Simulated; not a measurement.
## Run report: KSc₃Si₂, geometry relaxation (part 1 of 4)

The run: geometry relaxation of KSc₃Si₂ (6 atoms in the cell). Method and program: DFT PBE, scalar-relativistic, plane waves, PAW, spin-polarised.

The structure was made by a generator, so it may or may not be a known phase. Figures and captions count atoms from 1; the log counts them from 0 in places.

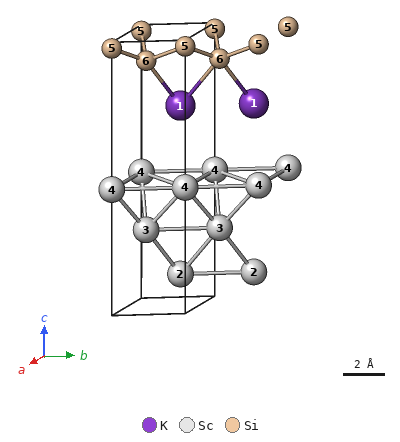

The starting structure (ball-and-stick view of the cell of the calculation, repeated 1 × 2 × 1, seen slightly off an axis; atoms are numbered from 1 in the order of the input). An atom can appear more than once, as a periodic image.

### The input
```yaml
crystal:
  lattice:
    - [3.6485239993, 0.0, 0.0]
    - [-1.8242619996, 3.1597144697, 0.0]
    - [0.0, 0.0, 13.9859185769]
  atoms:
    - { symbol: K, position: [0.3333333333, 0.6666666667, 0.7205700939] }
    - { symbol: Sc, position: [0.3333333333, 0.6666666667, 0.104385114], spin: -0.14 }
    - { symbol: Sc, position: [0.6666666667, 0.3333333333, 0.2901416397] }
    - { symbol: Sc, position: [0.0, 0.0, 0.4613342076], spin: 0.34 }
    - { symbol: Si, position: [0.0, 0.0, 0.9773358934] }
    - { symbol: Si, position: [0.6666666667, 0.3333333333, 0.9088746313] }
basis:
  ecutwfc: 420
kpoints:
  mp_grid: { grid: [12, 12, 4] }
hamiltonian:
  xc: pbe
scf:
  occupations: { method: gaussian, width: 0.1 }
output:
  forces: true
  stress: true
  eigenvalues: true
  populations: true
  write_density: true
  write_potential: true
  elf: true
  volumetric_format: npy
magnetization:
  spin_polarized: true
relax:
  adjacent_minimum: "off"
  f_tol: 0.01
  max_steps: 80
  cell: { stress_tol: 0.05 }
```

Hardware: 1 thread of Arm Neoverse N1, 54 GiB of memory available, shared host.

Command:
```bash
dft run input.yaml --threads 1 --pin off --max-ram 2560MiB --backend cpu --events-out ev --progress --plain --runs-dir out
```

### Output
```
Engine: dft, aarch64-unknown-linux-gnu
Pseudopotentials: kind: paw
Pseudopotential: K, paw, valence charge 9, recommended cutoff 420 eV (normal), K.paw
Pseudopotential: Sc, paw, valence charge 11, recommended cutoff 420 eV (normal), Sc.paw
Pseudopotential: Si, paw, valence charge 4, recommended cutoff 420 eV (normal), Si.paw
Functional definition: PBE
  parameter kappa = 0.804
  parameter beta = 0.06672455060314922
  exchange = pbe_x(kappa = kappa, mu = beta*pi^2/3)
  correlation = pbe_c(beta = beta)
Crystal: 6 atoms, lattice volume = 161.234 Å³
Basis set: ecut = 420 eV, 3131 PW (Γ), exchange–correlation on 50×50×192 points (8 copies of the dense FFT grid, shifted against one another)
Bands: 32, of which v1, the nominal top of the filled ones, is band 25 counted from 1 (24 counted from 0)
Symmetry: 6 space group operations
Space group: P3m1 (ITA 156), of the structure as read, at distance tolerance 5.4e-5 Å
Magnetic group: BNS 156.49 (UNI 1279), of the structure as read, at distance tolerance 5.4e-5 Å
k-points: 69 of 576 (time reversal used)
Non-local potential: K, projectors of the file, l = 0: 3, l = 1: 2, l = 2: 2
Non-local potential: Sc, projectors of the file, l = 0: 3, l = 1: 2, l = 2: 3, l = 3: 1
Non-local potential: Si, projectors of the file, l = 0: 2, l = 1: 2, l = 2: 2
PAW form: soft (Blöchl's): semilocal exchange-correlation on the pseudo side does not see the compensation charge
PAW one-centre angular grid: K, 110 points (default); XC on 64 Gauss nodes
PAW one-centre angular grid: Sc, 590 points (default); XC on 64 Gauss nodes
PAW one-centre angular grid: Si, 110 points (default); XC on 64 Gauss nodes
Initial density: superposition of atomic densities (chi_scale 0.1, normalization cell, long waves 74 % of neutral atoms (reshape's long-wave potential 1.74 eV rms, cloud 3.14 Å wide))
Starting moments: Σ|m| = 0.48 μB on 2 of 6 sites
Initial wavefunctions: pseudopotential atomic-orbital guess
Functional: x = pbe(κ = 0.804, μ = 0.2195149727645171), c = pbe(β = 0.06672455060314922)
SCF iter   1: F=—  HF=-9217.059826 eV  |F-HF|=—  |Δ(HF+E_count)|=         —  Δρ=1.56e-2 (↑1.42e-2 ↓1.56e-2)  dr2=1.17e1  dr2_m=1.45e-2  M=0.231 μB ∫|m|=0.361 μB  β_m=0.30  ethr=3.10e-3  ⟨swp⟩=7.2  Hψ=21572  notcnv=0
Mixer restart at iter 1: flushing history
preconditioner: auto → Kerker (q_TF=auto, 2.245 Å⁻¹)  [metal: Δε(μ)=0.005 eV  Ē_g=4.018 eV  σ=0.100 eV  W_gap=0.03  n_scr=38 (ndim 8)  ℏωp=12.4 eV  f_vac=0.000  D(μ)=6.05/eV (n_scr^D=52)]
spin=Collinear: Kerker preconditioning applied to the charge; magnetization (m = ρ↑ − ρ↓) channel mixes plain (no charge-response kernel on spin).
SCF iter   2: F=—  HF=-9216.605188 eV  |F-HF|=—  |Δ(HF+E_count)|=   4.55e-1  Δρ=1.08e-2 (↑9.91e-3 ↓1.08e-2)  dr2=6.88e0  dr2_m=7.10e-3  M=0.250 μB ∫|m|=0.383 μB  β_m=0.58  ethr=3.10e-3  ⟨swp⟩=2.4  Hψ=6394  notcnv=0  defer=154
SCF iter   3: F=—  HF=-9216.132438 eV  |F-HF|=—  |Δ(HF+E_count)|=   4.73e-1  Δρ=5.90e-3 (↑5.90e-3 ↓5.07e-3)  dr2=1.77e0  dr2_m=9.53e-4  M=0.227 μB ∫|m|=0.361 μB  β_m=0.56  ethr=3.10e-3  ⟨swp⟩=3.2  Hψ=7968  notcnv=0  defer=160
SCF iter   4: F=—  HF=-9216.112957 eV  |F-HF|=—  |Δ(HF+E_count)|=   1.95e-2  Δρ=2.64e-3 (↑2.57e-3 ↓2.64e-3)  dr2=3.02e-1  dr2_m=1.38e-4  M=0.211 μB ∫|m|=0.364 μB  β_m=0.76  ethr=3.10e-3  ⟨swp⟩=2.5  Hψ=6028  notcnv=0  defer=158
SCF iter   5: F=—  HF=-9216.098748 eV  |F-HF|=—  |Δ(HF+E_count)|=   1.42e-2  Δρ=1.64e-3 (↑1.64e-3 ↓1.59e-3)  dr2=1.36e-1  dr2_m=5.42e-5  M=0.177 μB ∫|m|=0.346 μB  β_m=0.82  ethr=6.04e-4  ⟨swp⟩=3.0  Hψ=6661  notcnv=0  defer=164
SCF iter   6: F=—  HF=-9216.099336 eV  |F-HF|=—  |Δ(HF+E_count)|=         —  Δρ=5.42e-4 (↑4.28e-4 ↓5.42e-4)  dr2=3.80e-3  dr2_m=4.84e-5  M=0.148 μB ∫|m|=0.351 μB  β_m=0.82  ethr=2.73e-4  ⟨swp⟩=2.1  Hψ=5540  notcnv=0  defer=158
SCF iter   7: F=—  HF=-9216.099260 eV  |F-HF|=—  |Δ(HF+E_count)|=   7.65e-5  Δρ=2.49e-4 (↑2.49e-4 ↓2.29e-4)  dr2=1.34e-3  dr2_m=2.77e-5  M=0.129 μB ∫|m|=0.347 μB  β_m=0.91  ethr=7.61e-6  ⟨swp⟩=2.2  Hψ=6561  notcnv=0  defer=157
SCF iter   8: F=—  HF=-9216.099384 eV  |F-HF|=—  |Δ(HF+E_count)|=   1.24e-4  Δρ=2.22e-4 (↑1.97e-4 ↓2.22e-4)  dr2=1.09e-3  dr2_m=1.96e-5  M=0.101 μB ∫|m|=0.344 μB  β_m=0.83  ethr=2.69e-6  ⟨swp⟩=2.0  Hψ=5285  notcnv=0  defer=157
SCF iter   9: F=—  HF=-9216.099492 eV  |F-HF|=—  |Δ(HF+E_count)|=   1.08e-4  Δρ=1.28e-4 (↑9.84e-5 ↓1.28e-4)  dr2=2.67e-4  dr2_m=1.27e-5  M=0.088 μB ∫|m|=0.344 μB  β_m=0.91  ethr=2.17e-6  ⟨swp⟩=1.9  Hψ=4696  notcnv=0  defer=157
SCF iter  10: F=—  HF=-9216.099591 eV  |F-HF|=—  |Δ(HF+E_count)|=   9.98e-5  Δρ=8.39e-5 (↑8.39e-5 ↓4.97e-5)  dr2=5.52e-5  dr2_m=5.24e-6  M=0.066 μB ∫|m|=0.346 μB  β_m=0.96  ethr=5.34e-7  ⟨swp⟩=2.0  Hψ=5396  notcnv=0  defer=157
SCF iter  11: F=—  HF=-9216.099654 eV  |F-HF|=—  |Δ(HF+E_count)|=   6.25e-5  Δρ=6.13e-5 (↑4.77e-5 ↓6.13e-5)  dr2=4.37e-5  dr2_m=3.68e-6  M=0.052 μB ∫|m|=0.350 μB  β_m=0.98  ethr=1.10e-7  ⟨swp⟩=2.0  Hψ=5508  notcnv=0  defer=157
SCF iter  12: F=—  HF=-9216.099680 eV  |F-HF|=—  |Δ(HF+E_count)|=   2.65e-5  Δρ=5.21e-5 (↑3.58e-5 ↓5.21e-5)  dr2=2.43e-5  dr2_m=2.30e-6  M=0.042 μB ∫|m|=0.357 μB  β_m=0.69  ethr=8.74e-8  ⟨swp⟩=2.0  Hψ=5463  notcnv=0  defer=157
SCF iter  13: F=—  HF=-9216.099703 eV  |F-HF|=—  |Δ(HF+E_count)|=   2.29e-5  Δρ=4.02e-5 (↑2.56e-5 ↓4.02e-5)  dr2=4.24e-6  dr2_m=1.45e-6  M=0.029 μB ∫|m|=0.367 μB  β_m=0.97  ethr=4.86e-8  ⟨swp⟩=2.9  Hψ=8212  notcnv=0  defer=157
SCF iter  14: F=—  HF=-9216.099720 eV  |F-HF|=—  |Δ(HF+E_count)|=   1.71e-5  Δρ=3.30e-5 (↑2.16e-5 ↓3.30e-5)  dr2=3.93e-6  dr2_m=9.43e-7  M=0.015 μB ∫|m|=0.384 μB  β_m=0.98  ethr=8.48e-9  ⟨swp⟩=3.0  Hψ=8819  notcnv=0  defer=157
SCF iter  15: F=—  HF=-9216.099727 eV  |F-HF|=—  |Δ(HF+E_count)|=   6.41e-6  Δρ=3.02e-5 (↑3.02e-5 ↓2.50e-5)  dr2=2.97e-6  dr2_m=9.73e-7  M=0.011 μB ∫|m|=0.397 μB  β_m=0.99  ethr=7.87e-9  ⟨swp⟩=2.2  Hψ=7522  notcnv=0  defer=157
SCF iter  16: F=—  HF=-9216.099735 eV  |F-HF|=—  |Δ(HF+E_count)|=   8.20e-6  Δρ=2.50e-5 (↑2.23e-5 ↓2.50e-5)  dr2=8.89e-7  dr2_m=7.43e-7  M=0.012 μB ∫|m|=0.415 μB  β_m=1.00  ethr=5.94e-9  ⟨swp⟩=2.9  Hψ=7957  notcnv=0  defer=157
SCF iter  17: F=—  HF=-9216.099742 eV  |F-HF|=—  |Δ(HF+E_count)|=   7.33e-6  Δρ=2.30e-5 (↑2.30e-5 ↓2.08e-5)  dr2=2.25e-6  dr2_m=6.19e-7  M=0.017 μB ∫|m|=0.429 μB  β_m=0.10  ethr=1.78e-9  ⟨swp⟩=3.0  Hψ=8673  notcnv=0  defer=156
SCF iter  18: F=—  HF=-9216.099746 eV  |F-HF|=—  |Δ(HF+E_count)|=   3.22e-6  Δρ=1.97e-5 (↑1.97e-5 ↓1.79e-5)  dr2=2.89e-7  dr2_m=4.94e-7  M=0.022 μB ∫|m|=0.435 μB  β_m=0.79  ethr=1.78e-9  ⟨swp⟩=2.7  Hψ=7718  notcnv=0  defer=156
SCF iter  19: F=—  HF=-9216.099749 eV  |F-HF|=—  |Δ(HF+E_count)|=   3.34e-6  Δρ=1.83e-5 (↑1.72e-5 ↓1.83e-5)  dr2=6.27e-7  dr2_m=4.48e-7  M=0.026 μB ∫|m|=0.443 μB  β_m=0.18  ethr=5.78e-10  ⟨swp⟩=3.0  Hψ=8672  notcnv=0  defer=156
SCF iter  20: F=—  HF=-9216.099756 eV  |F-HF|=—  |Δ(HF+E_count)|=   6.77e-6  Δρ=1.56e-5 (↑1.43e-5 ↓1.56e-5)  dr2=2.13e-7  dr2_m=3.18e-7  M=0.030 μB ∫|m|=0.462 μB  β_m=0.84  ethr=5.78e-10  ⟨swp⟩=3.0  Hψ=9168  notcnv=0  defer=156
SCF iter  21: F=—  HF=-9216.099766 eV  |F-HF|=—  |Δ(HF+E_count)|=   1.06e-5  Δρ=1.13e-5 (↑8.97e-6 ↓1.13e-5)  dr2=8.65e-7  dr2_m=1.20e-7  M=0.036 μB ∫|m|=0.505 μB  β_m=0.97  ethr=4.25e-10  ⟨swp⟩=4.1  Hψ=10466  notcnv=0  defer=156
SCF iter  22: F=—  HF=-9216.099769 eV  |F-HF|=—  |Δ(HF+E_count)|=   2.41e-6  Δρ=7.64e-6 (↑5.67e-6 ↓7.64e-6)  dr2=2.17e-7  dr2_m=5.13e-8  M=0.042 μB ∫|m|=0.525 μB  β_m=0.99  ethr=4.25e-10  ⟨swp⟩=3.6  Hψ=9315  notcnv=0  defer=156
SCF iter  23: F=—  HF=-9216.099769 eV  |F-HF|=—  |Δ(HF+E_count)|=   5.83e-7  Δρ=5.17e-6 (↑5.17e-6 ↓3.02e-6)  dr2=1.74e-7  dr2_m=1.99e-8  M=0.041 μB ∫|m|=0.528 μB  β_m=0.99  ethr=4.25e-10  ⟨swp⟩=2.8  Hψ=8245  notcnv=0  defer=156
SCF iter  24: F=—  HF=-9216.099769 eV  |F-HF|=—  |Δ(HF+E_count)|=   1.53e-7  Δρ=3.88e-6 (↑3.88e-6 ↓2.17e-6)  dr2=1.63e-7  dr2_m=9.12e-9  M=0.041 μB ∫|m|=0.527 μB  β_m=1.00  ethr=3.47e-10  ⟨swp⟩=2.0  Hψ=5347  notcnv=0  defer=156
SCF iter  25: F=—  HF=-9216.099770 eV  |F-HF|=—  |Δ(HF+E_count)|=   1.07e-7  Δρ=2.46e-6 (↑2.46e-6 ↓1.96e-6)  dr2=3.72e-8  dr2_m=4.04e-9  M=0.041 μB ∫|m|=0.529 μB  β_m=0.91  ethr=3.26e-10  ⟨swp⟩=2.1  Hψ=6901  notcnv=0  defer=156
SCF iter  26: F=—  HF=-9216.099770 eV  |F-HF|=—  |Δ(HF+E_count)|=   6.91e-8  Δρ=9.14e-7 (↑8.38e-7 ↓9.14e-7)  dr2=1.66e-8  dr2_m=8.19e-10  M=0.042 μB ∫|m|=0.530 μB  β_m=0.95  ethr=7.45e-11  ⟨swp⟩=2.7  Hψ=7950  notcnv=0  defer=156
SCF iter  27: F=—  HF=-9216.099770 eV  |F-HF|=—  |Δ(HF+E_count)|=   1.20e-8  Δρ=5.42e-7 (↑3.66e-7 ↓5.42e-7)  dr2=3.88e-9  dr2_m=1.35e-10  M=0.042 μB ∫|m|=0.531 μB  β_m=0.85  ethr=3.32e-11  ⟨swp⟩=2.1  Hψ=7113  notcnv=0  defer=156
SCF iter  28: F=-9216.099770 eV  HF=-9216.099770 eV  |F-HF|=7.33e-10  |Δ(HF+E_count)|=   1.34e-9  Δρ=1.77e-7 (↑1.64e-7 ↓1.77e-7)  dr2=8.98e-10  dr2_m=1.55e-11  M=0.042 μB ∫|m|=0.530 μB  ethr=7.75e-12  ⟨swp⟩=11.8  Hψ=27042  notcnv=0
SCF 1 converged in 28 iterations: F = -9216.099770 eV  dr2 = 8.98e-10
  greatest PAW one-centre occupation: 0.998 electrons in one spin orbital (limit 2), on the Sc atom at site 3 (counted from 0), in its partial waves of l = 0
relax step   1: F+E_penalty+E_count = -9216.09976961 eV  Δ(F+E_penalty+E_count) = +0.000e0 eV  max|allowed force component| = 4.089e-2 eV/Å  Δτ_max = 0.0000 Å  P = -0.126 GPa  Ω = 161.234 Å³  (28 SCF iters, dr2 threshold 1.00e-7 eV, accepted)
Crystal: 6 atoms, lattice volume = 160.336 Å³
Basis set: ecut = 420 eV, 3119 PW (Γ), exchange–correlation on 50×50×192 points (8 copies of the dense FFT grid, shifted against one another)
Initial density: handed on by an earlier stage of this run
Starting moments: Σ|m| = 0.48 μB on 2 of 6 sites; this step starts from the density that it was given
Initial wavefunctions: those handed on with the density
iter 1 solved again at ethr=4.88e-5 eV; its pass at ethr=3.10e-3 eV (dr2=2.44e-2 eV) is discarded
```

Cost: the PBE cell relaxation behind this (6 atoms in its input) took 25 min (wall time) on one thread of Arm Neoverse N1. The machine was shared with other jobs. The program was a development build.
